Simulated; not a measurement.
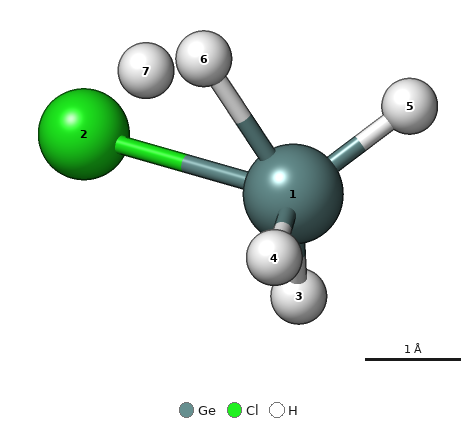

Figure 1. The structure as given in the input (ball-and-stick view, seen at a tilt; atoms are numbered from 1 in the order of the input). Sticks mark near contacts.

# GeH5Cl: molecular dynamics (part 1 of 3)

System: GeH5Cl.
Method: RKS B3LYP-D4/def2-SVP.

It belongs to a series of runs on one base structure; here: dynamics from the highest image of the converged band. Figures and captions count atoms from 1; the log counts them from 0 in places.

**Input file**
```yaml
crystal:
  periodic: [false, false, false]
  atoms:
    - { symbol: Ge, position_ang: [-0.175445, 0.0, -0.118806] }
    - { symbol: Cl, position_ang: [-0.088482, 0.0, 2.587609] }
    - { symbol: H, position_ang: [1.344304, 0.0, 0.119962] }
    - { symbol: H, position_ang: [-0.591769, 1.300208, -0.830485] }
    - { symbol: H, position_ang: [-0.591769, -1.300208, -0.830485] }
    - { symbol: H, position_ang: [-1.800399, 0.0, 0.698112] }
    - { symbol: H, position_ang: [-1.347538, 0.0, 1.532094] }
basis:
  gaussian: { orbitals: def2-SVP }
hamiltonian:
  xc: b3lyp
  dispersion: d4
md:
  timestep: 0.5
  n_steps: 200
  ensemble: nve
  temperature: 100.0
  initial_velocities: maxwell_boltzmann
  seed: 10467
```

Launch command:
```bash
dft run input.yaml --threads 1 --pin off --max-ram 2048MiB --backend cpu --events-out ev --progress --plain --runs-dir out
```

**Log**
```
Engine: dft, aarch64-unknown-linux-gnu
Functional definition: B3LYP
  parameter a0 = 0.2
  parameter ax = 0.72
  parameter ac = 0.81
  exchange = (1 - a0 - ax)*slater_x + ax*b88_x + a0*exact_x
  correlation = (1 - ac)*vwn_rpa_c + ac*lyp_c
787 factors; integrals over basis functions are off by at most 4.8e-4 eV
mean field evaluation 1: about -69110.1386 eV, gradient 2.2e1 eV
mean field evaluation 2: about -69109.5302 eV, gradient 2.7e1 eV
mean field evaluation 4: about -69110.9089 eV, gradient 1.2e0 eV
mean field evaluation 8: about -69110.9073 eV, gradient 6.9e-3 eV
mean field -69110.90725408 eV, -2539.7789965321 hartree, gradient 1.1e-5 eV, S^2 0.000000; 0 other end points of the search recorded, 0 dependent functions left out
the calculation of the forces begins
reference -69110.90747975 eV, -2539.7790048254 hartree; 27, 27 occupied and 48, 48 virtual orbitals, 787 factors
md step     0: t =     0.00 fs  T =   100.0 K  F+E_penalty+E_count = -69111.08519902 eV  E_kin = 0.064630 eV  conserved = -69111.02056902 eV  (25 SCF iters)
these checks for a lower state are left out or cut short: starts, cluster_reference, orbital_swaps, neighbouring_geometries, increment
787 factors; integrals over basis functions are off by at most 4.9e-4 eV
mean field evaluation 16: about -69110.9098 eV, gradient 4.8e-1 eV
mean field -69110.90630197 eV, -2539.7789615425 hartree, gradient 7.9e-5 eV, S^2 0.000000; 0 other end points of the search recorded, 0 dependent functions left out
the calculation of the forces begins
reference -69110.90652740 eV, -2539.7789698271 hartree; 27, 27 occupied and 48, 48 virtual orbitals, 787 factors
md step     1: t =     0.50 fs  T =    98.2 K  F+E_penalty+E_count = -69111.08405390 eV  E_kin = 0.063489 eV  conserved = -69111.02056444 eV  (25 SCF iters)
[... from here on the SCF iterations and repeated set-up lines of each step are left out, up to the last step ...]
md step     2: t =     1.00 fs  T =    93.2 K  F+E_penalty+E_count = -69111.08074613 eV  E_kin = 0.060206 eV  conserved = -69111.02054011 eV  (22 SCF iters)
md step     3: t =     1.50 fs  T =    85.4 K  F+E_penalty+E_count = -69111.07567822 eV  E_kin = 0.055180 eV  conserved = -69111.02049861 eV  (22 SCF iters)
md step     4: t =     2.00 fs  T =    75.9 K  F+E_penalty+E_count = -69111.06952030 eV  E_kin = 0.049074 eV  conserved = -69111.02044589 eV  (22 SCF iters)
md step     5: t =     2.50 fs  T =    66.1 K  F+E_penalty+E_count = -69111.06311271 eV  E_kin = 0.042722 eV  conserved = -69111.02039110 eV  (22 SCF iters)
md step     6: t =     3.00 fs  T =    57.2 K  F+E_penalty+E_count = -69111.05732283 eV  E_kin = 0.036978 eV  conserved = -69111.02034455 eV  (22 SCF iters)
md step     7: t =     3.50 fs  T =    50.4 K  F+E_penalty+E_count = -69111.05288542 eV  E_kin = 0.032570 eV  conserved = -69111.02031521 eV  (22 SCF iters)
md step     8: t =     4.00 fs  T =    46.3 K  F+E_penalty+E_count = -69111.05026397 eV  E_kin = 0.029956 eV  conserved = -69111.02030832 eV  (21 SCF iters)
md step     9: t =     4.50 fs  T =    45.3 K  F+E_penalty+E_count = -69111.04956967 eV  E_kin = 0.029246 eV  conserved = -69111.02032389 eV  (22 SCF iters)
md step    10: t =     5.00 fs  T =    46.7 K  F+E_penalty+E_count = -69111.05056025 eV  E_kin = 0.030203 eV  conserved = -69111.02035685 eV  (22 SCF iters)
md step    11: t =     5.50 fs  T =    50.0 K  F+E_penalty+E_count = -69111.05271776 eV  E_kin = 0.032319 eV  conserved = -69111.02039846 eV  (22 SCF iters)
md step    12: t =     6.00 fs  T =    54.1 K  F+E_penalty+E_count = -69111.05538318 eV  E_kin = 0.034944 eV  conserved = -69111.02043886 eV  (22 SCF iters)
md step    13: t =     6.50 fs  T =    57.9 K  F+E_penalty+E_count = -69111.05791050 eV  E_kin = 0.037441 eV  conserved = -69111.02046910 eV  (23 SCF iters)
md step    14: t =     7.00 fs  T =    60.8 K  F+E_penalty+E_count = -69111.05980526 eV  E_kin = 0.039322 eV  conserved = -69111.02048335 eV  (24 SCF iters)
md step    15: t =     7.50 fs  T =    62.4 K  F+E_penalty+E_count = -69111.06081951 eV  E_kin = 0.040340 eV  conserved = -69111.02047932 eV  (24 SCF iters)
md step    16: t =     8.00 fs  T =    62.7 K  F+E_penalty+E_count = -69111.06099275 eV  E_kin = 0.040535 eV  conserved = -69111.02045772 eV  (24 SCF iters)
md step    17: t =     8.50 fs  T =    62.2 K  F+E_penalty+E_count = -69111.06064274 eV  E_kin = 0.040221 eV  conserved = -69111.02042192 eV  (24 SCF iters)
md step    18: t =     9.00 fs  T =    61.8 K  F+E_penalty+E_count = -69111.06031629 eV  E_kin = 0.039940 eV  conserved = -69111.02037631 eV  (24 SCF iters)
md step    19: t =     9.50 fs  T =    62.5 K  F+E_penalty+E_count = -69111.06071830 eV  E_kin = 0.040392 eV  conserved = -69111.02032657 eV  (24 SCF iters)
md step    20: t =    10.00 fs  T =    65.5 K  F+E_penalty+E_count = -69111.06262910 eV  E_kin = 0.042352 eV  conserved = -69111.02027734 eV  (23 SCF iters)
md step    21: t =    10.50 fs  T =    72.1 K  F+E_penalty+E_count = -69111.06682710 eV  E_kin = 0.046594 eV  conserved = -69111.02023324 eV  (23 SCF iters)
md step    22: t =    11.00 fs  T =    83.3 K  F+E_penalty+E_count = -69111.07401856 eV  E_kin = 0.053821 eV  conserved = -69111.02019804 eV  (23 SCF iters)
md step    23: t =    11.50 fs  T =   100.0 K  F+E_penalty+E_count = -69111.08478026 eV  E_kin = 0.064605 eV  conserved = -69111.02017501 eV  (24 SCF iters)
md step    24: t =    12.00 fs  T =   122.8 K  F+E_penalty+E_count = -69111.09951244 eV  E_kin = 0.079345 eV  conserved = -69111.02016730 eV  (24 SCF iters)
md step    25: t =    12.50 fs  T =   152.0 K  F+E_penalty+E_count = -69111.11839663 eV  E_kin = 0.098219 eV  conserved = -69111.02017802 eV  (24 SCF iters)
md step    26: t =    13.00 fs  T =   187.4 K  F+E_penalty+E_count = -69111.14135292 eV  E_kin = 0.121141 eV  conserved = -69111.02021219 eV  (24 SCF iters)
md step    27: t =    13.50 fs  T =   228.5 K  F+E_penalty+E_count = -69111.16798281 eV  E_kin = 0.147707 eV  conserved = -69111.02027557 eV  (24 SCF iters)
md step    28: t =    14.00 fs  T =   274.1 K  F+E_penalty+E_count = -69111.19749736 eV  E_kin = 0.177122 eV  conserved = -69111.02037551 eV  (22 SCF iters)
md step    29: t =    14.50 fs  T =   322.0 K  F+E_penalty+E_count = -69111.22863253 eV  E_kin = 0.208114 eV  conserved = -69111.02051859 eV  (22 SCF iters, 3 dispersion substeps)
md step    30: t =    15.00 fs  T =   369.6 K  F+E_penalty+E_count = -69111.25958319 eV  E_kin = 0.238878 eV  conserved = -69111.02070496 eV  (22 SCF iters, 3 dispersion substeps)
md step    31: t =    15.50 fs  T =   413.3 K  F+E_penalty+E_count = -69111.28803525 eV  E_kin = 0.267115 eV  conserved = -69111.02092044 eV  (21 SCF iters, 3 dispersion substeps)
md step    32: t =    16.00 fs  T =   449.2 K  F+E_penalty+E_count = -69111.31141649 eV  E_kin = 0.290291 eV  conserved = -69111.02112552 eV  (21 SCF iters, 3 dispersion substeps)
md step    33: t =    16.50 fs  T =   473.9 K  F+E_penalty+E_count = -69111.32750792 eV  E_kin = 0.306256 eV  conserved = -69111.02125148 eV  (21 SCF iters, 3 dispersion substeps)
md step    34: t =    17.00 fs  T =   486.2 K  F+E_penalty+E_count = -69111.33544680 eV  E_kin = 0.314229 eV  conserved = -69111.02121734 eV  (21 SCF iters, 3 dispersion substeps)
md step    35: t =    17.50 fs  T =   488.7 K  F+E_penalty+E_count = -69111.33684469 eV  E_kin = 0.315868 eV  conserved = -69111.02097673 eV  (22 SCF iters, 3 dispersion substeps)
md step    36: t =    18.00 fs  T =   488.5 K  F+E_penalty+E_count = -69111.33631247 eV  E_kin = 0.315731 eV  conserved = -69111.02058185 eV  (22 SCF iters, 3 dispersion substeps)
md step    37: t =    18.50 fs  T =   495.6 K  F+E_penalty+E_count = -69111.34050980 eV  E_kin = 0.320300 eV  conserved = -69111.02020935 eV  (23 SCF iters, 3 dispersion substeps)
md step    38: t =    19.00 fs  T =   518.9 K  F+E_penalty+E_count = -69111.35546853 eV  E_kin = 0.335391 eV  conserved = -69111.02007767 eV  (21 SCF iters, 3 dispersion substeps)
md step    39: t =    19.50 fs  T =   561.8 K  F+E_penalty+E_count = -69111.38339792 eV  E_kin = 0.363101 eV  conserved = -69111.02029650 eV  (22 SCF iters, 3 dispersion substeps)
md step    40: t =    20.00 fs  T =   619.5 K  F+E_penalty+E_count = -69111.42114486 eV  E_kin = 0.400376 eV  conserved = -69111.02076895 eV  (22 SCF iters, 3 dispersion substeps)
md step    41: t =    20.50 fs  T =   681.4 K  F+E_penalty+E_count = -69111.46165163 eV  E_kin = 0.440397 eV  conserved = -69111.02125469 eV  (22 SCF iters, 3 dispersion substeps)
md step    42: t =    21.00 fs  T =   736.5 K  F+E_penalty+E_count = -69111.49751260 eV  E_kin = 0.475978 eV  conserved = -69111.02153419 eV  (23 SCF iters, 3 dispersion substeps)
md step    43: t =    21.50 fs  T =   777.9 K  F+E_penalty+E_count = -69111.52428367 eV  E_kin = 0.502754 eV  conserved = -69111.02152935 eV  (22 SCF iters, 3 dispersion substeps)
md step    44: t =    22.00 fs  T =   805.3 K  F+E_penalty+E_count = -69111.54176487 eV  E_kin = 0.520460 eV  conserved = -69111.02130501 eV  (22 SCF iters, 3 dispersion substeps)
md step    45: t =    22.50 fs  T =   823.4 K  F+E_penalty+E_count = -69111.55313633 eV  E_kin = 0.532140 eV  conserved = -69111.02099588 eV  (22 SCF iters, 3 dispersion substeps)
md step    46: t =    23.00 fs  T =   839.0 K  F+E_penalty+E_count = -69111.56299009 eV  E_kin = 0.542265 eV  conserved = -69111.02072489 eV  (22 SCF iters, 3 dispersion substeps)
md step    47: t =    23.50 fs  T =   858.6 K  F+E_penalty+E_count = -69111.57545979 eV  E_kin = 0.554901 eV  conserved = -69111.02055868 eV  (22 SCF iters, 3 dispersion substeps)
md step    48: t =    24.00 fs  T =   886.0 K  F+E_penalty+E_count = -69111.59314593 eV  E_kin = 0.572642 eV  conserved = -69111.02050403 eV  (22 SCF iters, 3 dispersion substeps)
md step    49: t =    24.50 fs  T =   922.8 K  F+E_penalty+E_count = -69111.61692636 eV  E_kin = 0.596394 eV  conserved = -69111.02053282 eV  (22 SCF iters, 3 dispersion substeps)
md step    50: t =    25.00 fs  T =   968.2 K  F+E_penalty+E_count = -69111.64632714 eV  E_kin = 0.625717 eV  conserved = -69111.02060988 eV  (22 SCF iters, 3 dispersion substeps)
md step    51: t =    25.50 fs  T =  1020.1 K  F+E_penalty+E_count = -69111.68002863 eV  E_kin = 0.659315 eV  conserved = -69111.02071350 eV  (21 SCF iters, 3 dispersion substeps)
md step    52: t =    26.00 fs  T =  1075.9 K  F+E_penalty+E_count = -69111.71619689 eV  E_kin = 0.695354 eV  conserved = -69111.02084292 eV  (22 SCF iters, 3 dispersion substeps)
md step    53: t =    26.50 fs  T =  1131.9 K  F+E_penalty+E_count = -69111.75254579 eV  E_kin = 0.731539 eV  conserved = -69111.02100724 eV  (22 SCF iters, 3 dispersion substeps)
md step    54: t =    27.00 fs  T =  1183.7 K  F+E_penalty+E_count = -69111.78625929 eV  E_kin = 0.765051 eV  conserved = -69111.02120851 eV  (22 SCF iters, 3 dispersion substeps)
md step    55: t =    27.50 fs  T =  1226.4 K  F+E_penalty+E_count = -69111.81403556 eV  E_kin = 0.792616 eV  conserved = -69111.02142000 eV  (22 SCF iters, 3 dispersion substeps)
md step    56: t =    28.00 fs  T =  1254.8 K  F+E_penalty+E_count = -69111.83256607 eV  E_kin = 0.810994 eV  conserved = -69111.02157216 eV  (22 SCF iters, 3 dispersion substeps)
md step    57: t =    28.50 fs  T =  1265.8 K  F+E_penalty+E_count = -69111.83964220 eV  E_kin = 0.818087 eV  conserved = -69111.02155546 eV  (22 SCF iters, 3 dispersion substeps)
md step    58: t =    29.00 fs  T =  1260.2 K  F+E_penalty+E_count = -69111.83575493 eV  E_kin = 0.814481 eV  conserved = -69111.02127353 eV  (22 SCF iters, 3 dispersion substeps)
md step    59: t =    29.50 fs  T =  1245.1 K  F+E_penalty+E_count = -69111.82543511 eV  E_kin = 0.804709 eV  conserved = -69111.02072581 eV  (22 SCF iters, 3 dispersion substeps)
md step    60: t =    30.00 fs  T =  1233.2 K  F+E_penalty+E_count = -69111.81710915 eV  E_kin = 0.797033 eV  conserved = -69111.02007652 eV  (22 SCF iters, 3 dispersion substeps)
md step    61: t =    30.50 fs  T =  1239.2 K  F+E_penalty+E_count = -69111.82053920 eV  E_kin = 0.800918 eV  conserved = -69111.01962112 eV  (21 SCF iters, 3 dispersion substeps)
md step    62: t =    31.00 fs  T =  1273.2 K  F+E_penalty+E_count = -69111.84245807 eV  E_kin = 0.822844 eV  conserved = -69111.01961389 eV  (21 SCF iters, 3 dispersion substeps)
md step    63: t =    31.50 fs  T =  1335.0 K  F+E_penalty+E_count = -69111.88290449 eV  E_kin = 0.862826 eV  conserved = -69111.02007819 eV  (21 SCF iters, 3 dispersion substeps)
md step    64: t =    32.00 fs  T =  1414.4 K  F+E_penalty+E_count = -69111.93490642 eV  E_kin = 0.914119 eV  conserved = -69111.02078782 eV  (23 SCF iters, 3 dispersion substeps)
md step    65: t =    32.50 fs  T =  1495.2 K  F+E_penalty+E_count = -69111.98777277 eV  E_kin = 0.966338 eV  conserved = -69111.02143497 eV  (21 SCF iters, 3 dispersion substeps)
md step    66: t =    33.00 fs  T =  1562.4 K  F+E_penalty+E_count = -69112.03162715 eV  E_kin = 1.009805 eV  conserved = -69111.02182218 eV  (22 SCF iters, 3 dispersion substeps)
md step    67: t =    33.50 fs  T =  1606.9 K  F+E_penalty+E_count = -69112.06047151 eV  E_kin = 1.038556 eV  conserved = -69111.02191522 eV  (22 SCF iters, 3 dispersion substeps)
md step    68: t =    34.00 fs  T =  1626.3 K  F+E_penalty+E_count = -69112.07285359 eV  E_kin = 1.051067 eV  conserved = -69111.02178693 eV  (22 SCF iters, 3 dispersion substeps)
md step    69: t =    34.50 fs  T =  1623.6 K  F+E_penalty+E_count = -69112.07088824 eV  E_kin = 1.049357 eV  conserved = -69111.02153074 eV  (22 SCF iters, 3 dispersion substeps)
md step    70: t =    35.00 fs  T =  1605.5 K  F+E_penalty+E_count = -69112.05885852 eV  E_kin = 1.037646 eV  conserved = -69111.02121281 eV  (22 SCF iters, 3 dispersion substeps)
md step    71: t =    35.50 fs  T =  1580.2 K  F+E_penalty+E_count = -69112.04214458 eV  E_kin = 1.021278 eV  conserved = -69111.02086689 eV  (22 SCF iters, 3 dispersion substeps)
md step    72: t =    36.00 fs  T =  1556.7 K  F+E_penalty+E_count = -69112.02660377 eV  E_kin = 1.006090 eV  conserved = -69111.02051355 eV  (22 SCF iters, 3 dispersion substeps)
md step    73: t =    36.50 fs  T =  1544.1 K  F+E_penalty+E_count = -69112.01814225 eV  E_kin = 0.997957 eV  conserved = -69111.02018567 eV  (21 SCF iters, 3 dispersion substeps)
md step    74: t =    37.00 fs  T =  1550.6 K  F+E_penalty+E_count = -69112.02211791 eV  E_kin = 1.002175 eV  conserved = -69111.01994249 eV  (22 SCF iters, 3 dispersion substeps)
md step    75: t =    37.50 fs  T =  1582.1 K  F+E_penalty+E_count = -69112.04237534 eV  E_kin = 1.022512 eV  conserved = -69111.01986339 eV  (22 SCF iters, 3 dispersion substeps)
md step    76: t =    38.00 fs  T =  1640.2 K  F+E_penalty+E_count = -69112.08004705 eV  E_kin = 1.060036 eV  conserved = -69111.02001125 eV  (22 SCF iters, 3 dispersion substeps)
md step    77: t =    38.50 fs  T =  1720.9 K  F+E_penalty+E_count = -69112.13262825 eV  E_kin = 1.112233 eV  conserved = -69111.02039503 eV  (22 SCF iters, 3 dispersion substeps)
md step    78: t =    39.00 fs  T =  1814.9 K  F+E_penalty+E_count = -69112.19391067 eV  E_kin = 1.172968 eV  conserved = -69111.02094237 eV  (22 SCF iters, 3 dispersion substeps)
md step    79: t =    39.50 fs  T =  1908.8 K  F+E_penalty+E_count = -69112.25514598 eV  E_kin = 1.233641 eV  conserved = -69111.02150507 eV  (22 SCF iters, 3 dispersion substeps)
md step    80: t =    40.00 fs  T =  1988.9 K  F+E_penalty+E_count = -69112.30733845 eV  E_kin = 1.285441 eV  conserved = -69111.02189784 eV  (22 SCF iters, 3 dispersion substeps)
md step    81: t =    40.50 fs  T =  2045.7 K  F+E_penalty+E_count = -69112.34407417 eV  E_kin = 1.322111 eV  conserved = -69111.02196293 eV  (22 SCF iters, 3 dispersion substeps)
md step    82: t =    41.00 fs  T =  2076.8 K  F+E_penalty+E_count = -69112.36389764 eV  E_kin = 1.342250 eV  conserved = -69111.02164805 eV  (22 SCF iters, 3 dispersion substeps)
md step    83: t =    41.50 fs  T =  2088.8 K  F+E_penalty+E_count = -69112.37105534 eV  E_kin = 1.349986 eV  conserved = -69111.02106924 eV  (22 SCF iters, 3 dispersion substeps)
md step    84: t =    42.00 fs  T =  2093.8 K  F+E_penalty+E_count = -69112.37374218 eV  E_kin = 1.353249 eV  conserved = -69111.02049279 eV  (22 SCF iters, 3 dispersion substeps)
md step    85: t =    42.50 fs  T =  2104.3 K  F+E_penalty+E_count = -69112.38019315 eV  E_kin = 1.359991 eV  conserved = -69111.02020189 eV  (21 SCF iters, 3 dispersion substeps)
md step    86: t =    43.00 fs  T =  2126.4 K  F+E_penalty+E_count = -69112.39458896 eV  E_kin = 1.374274 eV  conserved = -69111.02031538 eV  (21 SCF iters, 3 dispersion substeps)
md step    87: t =    43.50 fs  T =  2157.8 K  F+E_penalty+E_count = -69112.41532919 eV  E_kin = 1.394612 eV  conserved = -69111.02071687 eV  (22 SCF iters, 3 dispersion substeps)
md step    88: t =    44.00 fs  T =  2190.2 K  F+E_penalty+E_count = -69112.43668061 eV  E_kin = 1.415528 eV  conserved = -69111.02115229 eV  (22 SCF iters, 3 dispersion substeps)
md step    89: t =    44.50 fs  T =  2214.1 K  F+E_penalty+E_count = -69112.45239513 eV  E_kin = 1.430984 eV  conserved = -69111.02141116 eV  (22 SCF iters, 3 dispersion substeps)
md step    90: t =    45.00 fs  T =  2224.0 K  F+E_penalty+E_count = -69112.45882074 eV  E_kin = 1.437402 eV  conserved = -69111.02141871 eV  (22 SCF iters, 3 dispersion substeps)
```

Timing: the B3LYP-D4/def2-SVP dynamics run behind this (7 atoms in its input) took 7.5 min of wall time on one thread of Arm Neoverse V1, with a peak memory of 0.17 GiB. The host was shared, so the time is rough. The program was a development build.
